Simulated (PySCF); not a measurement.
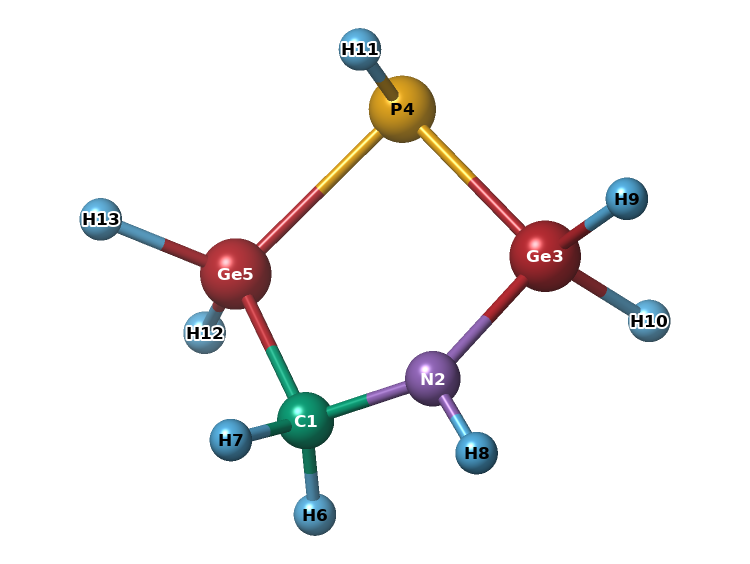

The computed structure is the end point of a GFN2-xTB optimisation. No frequency run is at hand to confirm it as a minimum. Properties computed with B3LYP/pcJ-1 (pcSseg-1 on Ge) indirect spin-spin coupling, non-relativistic, gas phase (PySCF 2.14.0). Isotopes: 13C, 1H, 15N, 31P.

Give the spin–spin coupling constants of these pairs, with the number of bonds between them: N2/H8, P4/H11, C1/P4, N2/H10, N2/P4, N2/H7, P4/H13, P4/H12, P4/H7, P4/H8.

```tsv
pair	bonds apart	J (Hz)
N2, H8	1	−79.7
P4, H11	1	174.8
C1, P4	2	−5.7
N2, H10	2	−1.3
N2, P4	2	7.1
N2, H7	2	−3.6
P4, H13	2	0.8
P4, H12	2	53.3
P4, H7	3	0.5
P4, H8	3	−1.5
```

The geometry is semi-empirical. Around Ge, P such bond lengths and angles can be off by a tenth of an ångström or more and by several degrees, and values that hang on the shape move with them.

Cost: the PySCF run behind this (13 atoms in its input) took 3.9 min of wall time on one thread of Arm Neoverse V1, with a peak memory of 1 GiB. The host was shared, so the time is rough.
